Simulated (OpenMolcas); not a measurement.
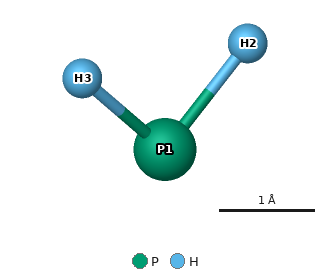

The input geometry (ball-and-stick view, seen at a tilt; atoms are numbered from 1 in the order of the input). Bond lengths as drawn: H–P 1.42 Å.

Single-point calculation of PH2 (part 1 of 2)

- system: PH2, multiplicity 4, SMILES [PH2]
- method: CASPT2/cc-pVTZ (OpenMolcas 26.06)

The geometry is that of the parent species in another charge or spin state. The geometry comes from this level: PBE0-D4/def2-TZVP.

**The program's output**
```
--- Start Module: gateway ---

                                              &GATEWAY

                       available to each process: 1.9 GB of memory, 1 thread

 Basis Set     1 Label: P.CC-PVTZ
 Basis set is read from library:.
 basistype.tbl is not found

 Basis Set     2 Label: H.CC-PVTZ
 Basis set is read from library:.
 basistype.tbl is not found

++    Symmetry information:
      ---------------------

                    Character Table for C1

                             E
                    a        1  x, y, xy, Rz, z, xz, Ry, yz, Rx, I
--

++    Basis set information:
      ----------------------

      Basis set label: P.CC-PVTZ.........

      Electronic valence basis set:
      ------------------
      Associated Effective Charge  15.000000 au
      Associated Actual Charge     15.000000 au
      Nuclear Model: Point charge

      Shell  nPrim  nBasis  Cartesian Spherical Contaminant
         s      15       5        X
         p       9       4        X
         d       2       2                 X
         f       1       1                 X

      Basis set label: H.CC-PVTZ.........

      Electronic valence basis set:
      ------------------
      Associated Effective Charge   1.000000 au
      Associated Actual Charge      1.000000 au
      Nuclear Model: Point charge

      Shell  nPrim  nBasis  Cartesian Spherical Contaminant
         s       5       3        X
         p       2       2        X
         d       1       1                 X
--

++    Molecular structure info:
      -------------------------

                    ************************************************
                    **** Cartesian Coordinates / bohr, angstrom ****
                    ************************************************

     Center  Label                x              y              z                     x              y              z
        1      P1               0.993486      -0.584625       0.487946              0.525730      -0.309370       0.258210
        2      H2               0.216638       1.987028       0.334009              0.114640       1.051490       0.176750
        3      H3              -1.210124      -1.402404      -0.821974             -0.640370      -0.742120      -0.434970

                    ***************************************
                    *    InterNuclear Distances / bohr    *
                    ***************************************

               1 P1            2 H2            3 H3
    1 P1       0.000000
    2 H2       2.690834        0.000000
    3 H3       2.690827        3.854892        0.000000

                    *******************************************
                    *    InterNuclear Distances / angstrom    *
                    *******************************************

               1 P1            2 H2            3 H3
    1 P1       0.000000
    2 H2       1.423928        0.000000
    3 H3       1.423924        2.039921        0.000000

                    **************************************
                    *    Valence Bond Angles / degree    *
                    **************************************
                          Atom centers                 Phi
                      2 H2       1 P1       3 H3        91.50
--

            Nuclear Potential Energy             11.40838568 au

--- Stop Module: gateway /rc=_RC_ALL_IS_WELL_ ---

--- Start Module: seward ---

                                              &SEWARD

                       available to each process: 1.9 GB of memory, 1 thread

               SEWARD will generate:
                  Multipole Moment integrals up to order  2
                  Kinetic Energy integrals
                  Nuclear Attraction integrals (point charge)
                  One-Electron Hamiltonian integrals
                  Velocity integrals
                  Orbital angular momentum around (  0.9024  -0.5310   0.4432 )
                  Velocity quadrupole around (  0.9024  -0.5310   0.4432 )
                  Two-Electron Repulsion integrals

                   Integrals are discarded if absolute value <: 1.00E-14
                   Integral cutoff threshold is set to       <: 1.00E-16

            Nuclear Potential Energy             11.40838568 au

      Basis set specifications :
      Symmetry species         a
      Basis functions           62

--- Stop Module: seward /rc=_RC_ALL_IS_WELL_ ---
--- Module seward spent 1 second ---

--- Start Module: rasscf ---

                                              &RASSCF

                       available to each process: 1.9 GB of memory, 1 thread

      Header of the ONEINT file:
      --------------------------

      OrdInt status: non-squared

      Cartesian coordinates in angstrom:
      -----------------------------------------------------
      No.  Label        X            Y            Z
      -----------------------------------------------------
       1   P1         0.52573000  -0.30937000   0.25821000
       2   H2         0.11464000   1.05149000   0.17675000
       3   H3        -0.64037000  -0.74212000  -0.43497000
      -----------------------------------------------------
      Nuclear repulsion energy =   11.40838568

++    Wave function specifications:
      -----------------------------

      Number of closed shell electrons          10
      Number of electrons in active shells       7
      Max number of holes in RAS1 space          0
      Max nr of electrons in RAS3 space          0
      Number of inactive orbitals                5
      Number of active orbitals                  6
      Number of secondary orbitals              51
      Spin quantum number                      1.5
      State symmetry                             1
--

++    Orbital specifications:
      -----------------------

      Symmetry species                           1
                                                 a
      Frozen orbitals                            0
      Inactive orbitals                          5
      Active orbitals                            6
      RAS1 orbitals                              0
      RAS2 orbitals                              6
      RAS3 orbitals                              0
      Secondary orbitals                        51
      Deleted orbitals                           0
      Number of basis functions                 62
--

++    CI expansion specifications:
      ----------------------------

      Number of CSFs                            84
      Number of determinants                    90
      Number of root(s) required                 1
      Root chosen for geometry opt.              1
      CI root used                               1

      highest root included in the CI            1
      max. size of the explicit Hamiltonian     84
--

++    Optimization specifications:
      ----------------------------

      RASSCF algorithm: Conventional
      Maximum number of macro iterations       200
      Maximum number of SX iterations          100
      Threshold for RASSCF energy            1.000E-08
      Threshold for max MO rotation          1.000E-01
      Threshold for max BLB element          1.000E-04
      Level shift parameter                  5.000E-01
      Make Quasi-Newton update
--

      The MO-coefficients are taken from the file:
      step2.RasOrb
      Title: RASSCF average (pseudo-natural) orbitals

      Total molecular charge    0.00

      ************************************************************************************************************************
      *                                            Wave function control section                                             *
      ************************************************************************************************************************

                                         RASSCF iterations: Energy and convergence statistics
                                         ----------------------------------------------------

          iter iter root      energy       change     param      element    value   shift minimum  type update hh:mm:ss
 Nr of preliminary CI iterations:   1
        1   1    3    1  -341.69718605    0.00E+00   1.30E-05    6  21 1 -3.47E-06   0.29   0.00    SX    NO    0:00:00
        2   1    3    1  -341.69718605   -1.22E-10   6.57E-06    6  21 1 -1.56E-06   0.29   0.00    SX    NO    0:00:00
        3   1    2    1  -341.69718605   -2.80E-11   3.63E-06   10  13 1  8.75E-07   0.29   0.00    SX    NO    0:00:00
        4   1    2    1  -341.69718605   -1.16E-11   2.69E-06   10  13 1  5.36E-07   0.29   0.00    SX    NO    0:00:00
      Convergence after  4 iterations
        5   1    2    1  -341.69718605   -3.92E-12   2.69E-06   10  13 1  3.30E-07   0.29   0.00    SX    NO    0:00:00

      ************************************************************************************************************************
                                                      Wave function printout:
                       occupation of active orbitals, and spin coupling of open shells (u,d: Spin up or down)
      ************************************************************************************************************************

      Note: transformation to natural orbitals
      has been made, which may change the order of the CSFs.

      printout of CI-coefficients larger than  0.05 for root  1
      energy=    -341.697186
      conf/sym  111111     Coeff  Weight
             1  22uuu0  -0.98702 0.97421
             5  2u2u0u  -0.09341 0.00873
            23  2uuu02  -0.05105 0.00261
            51  20uuu2  -0.05986 0.00358

      Natural orbitals and occupation numbers for root  1
      sym 1:   1.991620   1.974106   1.009432   1.000000   0.992225   0.032616

      ************************************************************************************************************************
      *                                                    Final results                                                     *
      ************************************************************************************************************************

++    Final optimization conditions:
      ------------------------------

      Average CI energy                            -341.69718605
      RASSCF energy for state  1                   -341.69718605
      Super-CI energy                                -0.00000000
      RASSCF energy change                           -0.00000000
      Max change in MO coefficients               1.914E-06
      Max non-diagonal density matrix element     2.687E-06
      Maximum BLB matrix element                  3.300E-07
      (orbital pair  10,  13 in symmetry   1)
      Norm of electronic gradient            7.143E-07
--

      Final state energy(ies):
      ------------------------

::    RASSCF root number  1 Total energy:   -341.69718605

++    Molecular orbitals:
      -------------------

      Pseudonatural active orbitals and approximate occupation numbers

      MOLECULAR ORBITALS FOR SYMMETRY SPECIES 1: a
```

The OpenMolcas run behind this (3 atoms in its input) needed 5.7 s on one thread of AMD EPYC 7R43 (Zen 3). Launch command: `pymolcas step3.inp > step3.log`. The host was shared with other jobs.
